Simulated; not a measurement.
# Emission and its phonon sideband

A model of a colour centre with displaced harmonic modes; the modes are chosen for illustration and stand for no material. The left panel shows six vibrations and how strongly an electronic transition excites each, the right one the spectrum that follows, at 150 K and 400 K. The transition without any vibration lies at 6.498 eV (dashed).

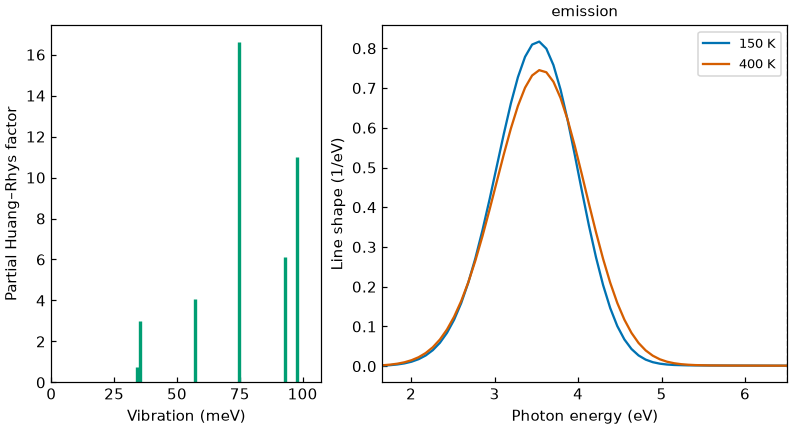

The Huang–Rhys factors add up to 41.55, the mean number of quanta that the transition leaves behind at low temperature. The mode at 74.6 meV carries the largest part of the relaxation energy, which is 3.25 eV in all. At absolute zero the zero-phonon line has a share exp(−41.55) = 9.0 × 10⁻¹⁹ of the line shape, before the factor of the photon energy that emission and absorption add, so the spectrum is all sideband. From 150 K to 400 K the emission's width at half height goes from 1105 to 1190 meV.

Unless a measurement is named, the values are calculated.

Run time: 5.6 s on 1 thread of Arm Neoverse N1, shared host (sum-sidebands (post-processing)).
